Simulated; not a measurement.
```xyz
18

Fe    0.2266    0.5058   -0.4522
C    -0.4054   -0.7923    1.2875
C    -0.9605    0.5078    1.3485
C     0.1344    1.4528    1.4694
C     1.3431    0.7202    1.4629
C     1.0171   -0.6545    1.2694
H    -0.9613   -1.7270    1.1962
H    -2.0213    0.7606    1.3688
H     0.0297    2.5322    1.5846
H     2.3500    1.1380    1.4664
H     1.7346   -1.4665    1.1438
Cl    1.9934    0.2274   -1.8255
C    -0.6078    1.7256   -1.4134
O    -1.1442    2.5395   -2.0280
P    -0.5571   -1.3496   -1.7117
F     0.3583   -2.6226   -1.4197
F    -0.5618   -1.4248   -3.3004
F    -1.9678   -2.0726   -1.4466
```

Geometry: r2SCAN-D4/def2-SVP; ⟨S²⟩ = 2.08, above the pure value of 2.00.

Computed with an electronic-structure code, UKS PBE0-D4/def2-SVP.

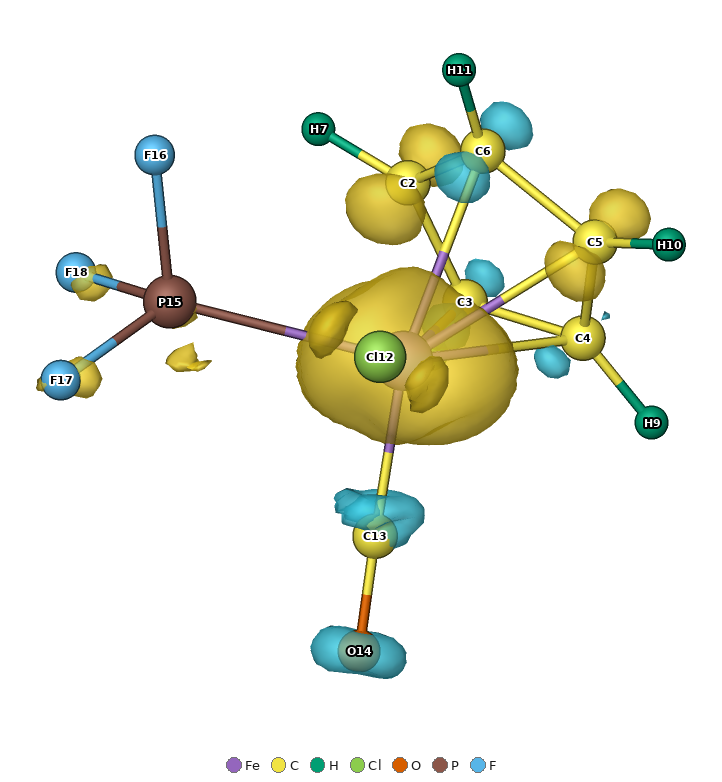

C6H5ClF3FeOP (triplet). Isosurfaces of the spin density at +0.05 (yellow) and −0.05 e/Å³ (cyan), seen at a tilt.

### Which atoms carry the spin?

The unpaired spin (2 electrons) lies mostly on Fe1 (about 1.9), Cl12 (about 0.1) and C2 (about 0.1), in electrons by Hirshfeld's partition, with opposite, polarisation-induced spin on C13 and O14.

Timing: the PBE0-D4/def2-SVP single point behind this (18 atoms in its input) needed 55 s on 6 threads of AMD EPYC. Command: `dft run in.yaml --threads 6 --pin off --events-out ev --progress --plain --max-ram 7833MiB`. The host was shared, so the time is rough. The program was a development build.
